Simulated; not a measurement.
# Work function of Os(0001) under Te

r²SCAN in the unnamed code; the work function is that of the covered face.

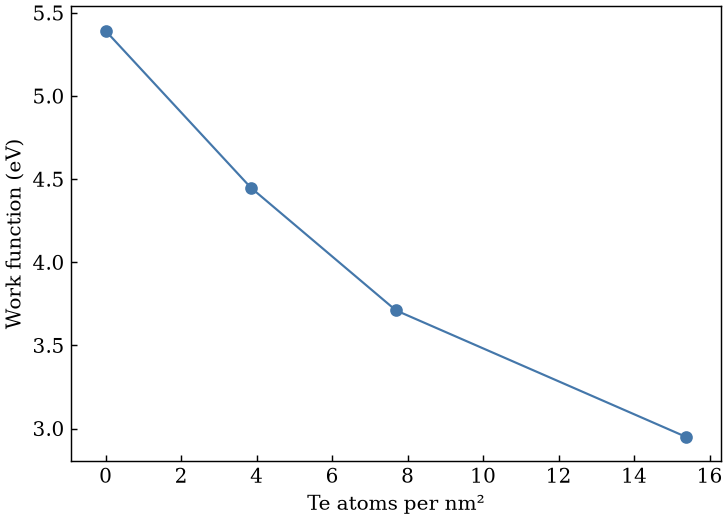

The clean face has 5.39 eV. With Te the work function falls to 2.95 eV at 15.4 per nm², the densest layer that was run. Te was placed in hcp hollows in every run. Whether layers this dense form on the real surface, or with other sites, isn't tested.

| Te per nm² | work function (eV) |
| --- | --- |
| 0.00 | 5.39 |
| 3.85 | 4.45 |
| 7.69 | 3.71 |
| 15.38 | 2.95 |

Values given without a source come from calculations.

Wall times in the study that this comes from, which may hold more runs than are used here (unnamed code, r2SCAN, cutoff 500 eV), all on 4 threads of Arm Neoverse V1, shared host:

| run | formula | atoms | k-mesh | wall time |
| --- | --- | --- | --- | --- |
| relaxation of atoms | Os | 4 | 13×13×1 | 33 s |
| relaxation of atoms and DOS | TeOs16 | 17 | 7×7×1 | 7.2 min |
| relaxation of atoms and DOS | TeOs8 | 18 | 7×7×1 | 13 min |
| relaxation of atoms | TeOs4 | 5 | 13×13×1 | 54 s |
